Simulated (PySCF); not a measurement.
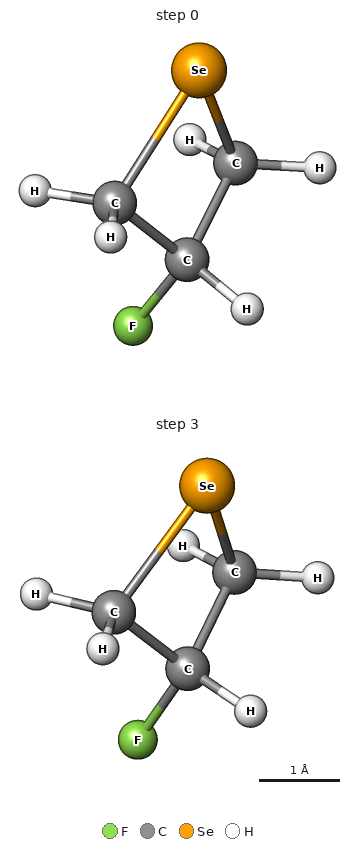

The structure of C$_{3}$H$_{5}$FSe before (top) and after (bottom) a relaxation, at one scale.

The picture is a ball-and-stick view, seen from a free direction.

The start comes from GFN2-xTB.

The calculation used PBE0-D3(BJ)/def2-SVP geometry optimisation, gas phase (PySCF 2.14.0, density-fitted response routines). 

Q: What changed between the two?

A: After 3 geometry steps the energy has fallen by 0.032 eV. Largest force component: 0.39 eV/Å at the start, 0.022 eV/Å at the end. The largest move after the best rigid fit is that of the Se atom, 0.15 Å. Largest moves by element: Se 0.15 Å, H 0.11 Å, F 0.09 Å, C 0.02 Å. Some distances before and after: C–H 1.095 → 1.103 Å, C–F 1.374 → 1.369 Å, C–Se 1.981 → 1.976 Å. Among the angles between lasting bonds that change: C–C–H 112.4° → 109.9°, F–C–H 106.3° → 108.4°.

Cost: the PBE0-D3(BJ)/def2-SVP geometry optimisation behind this (10 atoms in its input) took 27 s on one thread (processor not recorded).
